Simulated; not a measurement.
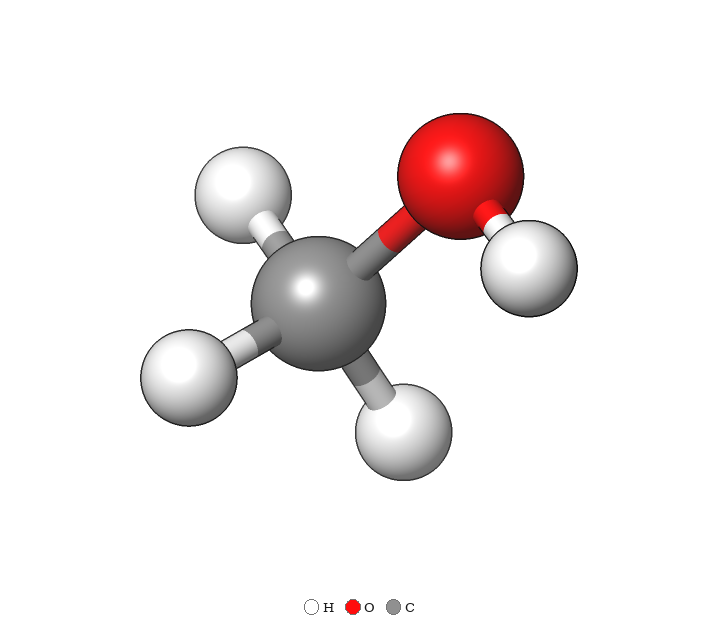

The picture shows a molecular structure as a ball-and-stick model.

Computed geometry: PBE0-D4/def2-TZVP optimisation.

Which formula does it have?

CH4O, 6 atoms: 1 carbon, 4 hydrogen and 1 oxygen.

Which point group does it belong to?

Cs.

Count the bonded pairs by element.

3 C–H, 1 O–H, 1 C–O. Sticks follow a distance rule.

How many atoms are distinct by symmetry?

5: 1 H, 1 O, 1 C, 1 H, 2 H.

The PBE0-D4/def2-TZVP relaxation behind this (6 atoms in its input) took 1.8 s of wall time on 8 threads of Arm Neoverse V1. The host was shared with other jobs. The program was a development build.
